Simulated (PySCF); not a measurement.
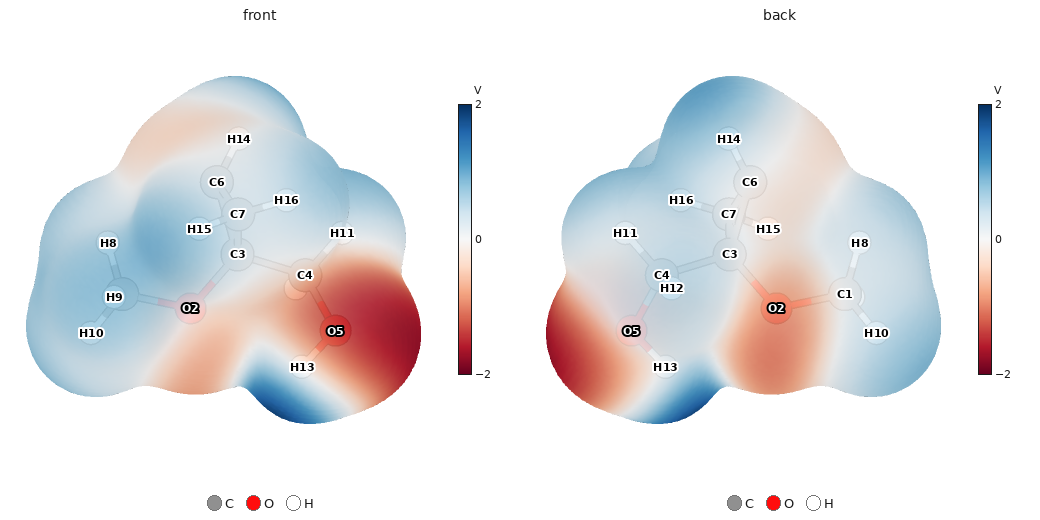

The picture shows: C$_{5}$H$_{9}$O$_{2}$ (doublet). The molecular electrostatic potential painted on the density surface at 0.002 e/bohr³, seen from the front and from behind; red is negative and blue positive.

Geometry: GFN2-xTB.

Theory: PySCF, UKS B3LYP, pcH-1 on C H O, non-relativistic, mean-field spin-orbit, GIAO.

```xyz
16

C     2.0050   -0.6453    0.2689
O     0.6485   -0.9935    0.1687
C    -0.2554    0.0802    0.1433
C    -1.6613   -0.4944    0.2748
O    -2.0130   -1.2431   -0.8594
C     0.0616    1.4039    0.6819
C    -0.0121    1.2798   -0.7776
H     2.1356    0.1588    1.0035
H     2.4121   -0.3152   -0.6933
H     2.5310   -1.5426    0.5906
H    -2.3940    0.3110    0.3519
H    -1.7071   -1.1132    1.1826
H    -1.3163   -1.8945   -1.0048
H    -0.5149    2.0302    1.3315
H     0.9063    1.2580   -1.3483
H    -0.8336    1.7288   -1.3255
```

Q: Where is the surface potential most negative and most positive?

A: The most negative region (about −1.7 V, or −39 kcal/mol for a unit charge) lies over O5, the most positive (about +1.7 V, or +39 kcal/mol for a unit charge) over H13. O5 is a likely acceptor of a hydrogen bond.

Time and hardware: the PySCF run behind this (16 atoms in its input) needed 58 s on one thread of Arm Neoverse V1, with a peak memory of 0.97 GiB. The host was shared, so the time is rough.
